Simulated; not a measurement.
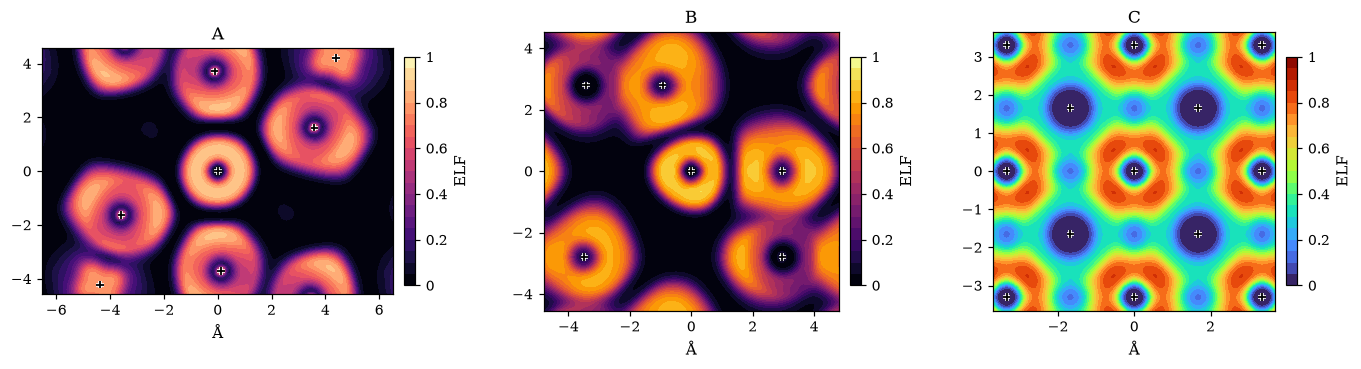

The ELF of 3 systems, each on a plane through atoms (crosses mark nuclei in the plane).

Method: DFT, r2SCAN+rVV10, plane waves, PAW.

System 1: SrGe2Se3, the (110) plane of the conventional cell. Space group P3m1; a cell that goes back to a database of computed crystals (as listed there, or changed since), not necessarily the ambient phase; started from the MnCd2Te3-156 prototype, which need not be the ambient phase.

```xyz
6
Lattice="4.8360 0.0000 0.0000 -2.4180 4.1881 0.0000 0.0000 0.0000 8.9262" Properties=species:S:1:pos:R:3 pbc="T T T"
Sr    0.0000    2.7921    5.9000
Ge    0.0000    0.0000    8.8626
Ge    2.4180    1.3960    2.4619
Se    0.0000    0.0000    2.4211
Se    2.4180    1.3960    4.9664
Se    0.0000    2.7921    8.8614
```

System 2: RbRhI4, the (010) plane of the conventional cell. Space group C2/m; a cell that goes back to a database of computed crystals (as listed there, or changed since), not necessarily the ambient phase; started from the CaPbI4-12 prototype, which need not be the ambient phase; computed without spin polarisation.

```cif
data_structure
_symmetry_space_group_name_H-M 'P 1'
_symmetry_Int_Tables_number 1
_cell_length_a 12.3416
_cell_length_b 4.1145
_cell_length_c 9.1531
_cell_angle_alpha 90.000
_cell_angle_beta 112.972
_cell_angle_gamma 90.000
_cell_volume 427.92
loop_
_atom_site_label
_atom_site_type_symbol
_atom_site_fract_x
_atom_site_fract_y
_atom_site_fract_z
_atom_site_occupancy
Rb1 Rb 0.50000 0.00000 0.50000 1
Rb2 Rb 0.00000 0.50000 0.50000 1
Rh1 Rh 0.00000 0.00000 0.00000 1
Rh2 Rh 0.50000 0.50000 0.00000 1
I1 I 0.38204 0.00000 0.05976 1
I2 I 0.88204 0.50000 0.05976 1
I3 I 0.84632 0.00000 0.69267 1
I4 I 0.34632 0.50000 0.69267 1
I5 I 0.61796 0.00000 0.94024 1
I6 I 0.11796 0.50000 0.94024 1
I7 I 0.15368 0.00000 0.30733 1
I8 I 0.65368 0.50000 0.30733 1
```

System 3: BiB2Sb3, the (010) plane of the conventional cell. Space group Cmmm; a cell that goes back to a database of computed crystals (as listed there, or changed since), not necessarily the ambient phase; started from the LaAl2Cu3-65 prototype, which need not be the ambient phase.

```cif
data_structure
_symmetry_space_group_name_H-M 'P 1'
_symmetry_Int_Tables_number 1
_cell_length_a 6.7032
_cell_length_b 12.1820
_cell_length_c 3.3056
_cell_angle_alpha 90.000
_cell_angle_beta 90.000
_cell_angle_gamma 90.000
_cell_volume 269.93
loop_
_atom_site_label
_atom_site_type_symbol
_atom_site_fract_x
_atom_site_fract_y
_atom_site_fract_z
_atom_site_occupancy
Bi1 Bi 0.00000 0.00000 0.00000 1
Bi2 Bi 0.50000 0.50000 0.00000 1
B1 B 0.25000 0.75000 0.50000 1
B2 B 0.75000 0.25000 0.50000 1
B3 B 0.25000 0.25000 0.50000 1
B4 B 0.75000 0.75000 0.50000 1
Sb1 Sb 0.00000 0.25346 0.00000 1
Sb2 Sb 0.50000 0.75346 0.00000 1
Sb3 Sb 0.00000 0.74654 0.00000 1
Sb4 Sb 0.50000 0.24654 0.00000 1
Sb5 Sb 0.00000 0.50000 0.50000 1
Sb6 Sb 0.50000 0.00000 0.50000 1
```

> Which map belongs to which system?

Panel A is system 2, RbRhI4: the plane holds Rb, Rh and I. Rh–I (2.71 Å): the ELF is about 0.55 at the midpoint. Panel B is system 1, SrGe2Se3: the plane holds Sr, Ge and Se. Ge–Se (2.50 Å): the ELF is about 0.70 at the midpoint. Panel C is system 3, BiB2Sb3: the plane holds B and Sb. B–Sb (2.35 Å): the ELF peaks at about 0.85 in the valence shell of B, 0.8 Å from its nucleus, and is about 0.60 at the midpoint.

Wall-clock times with 6 atoms in the input: r2SCAN+rVV10 single point (2 runs), 32 to 70 s each; r2SCAN+rVV10 relaxation, 4.7 min. They ran on 2 threads of Arm Neoverse V2. Launch command: `dft run input.yaml --threads 2 --pin off --max-ram 2211MiB --backend cpu --events-out ev --progress --plain --runs-dir out`. This isn't a like-for-like benchmark. The hosts were shared, and the program was a development build.
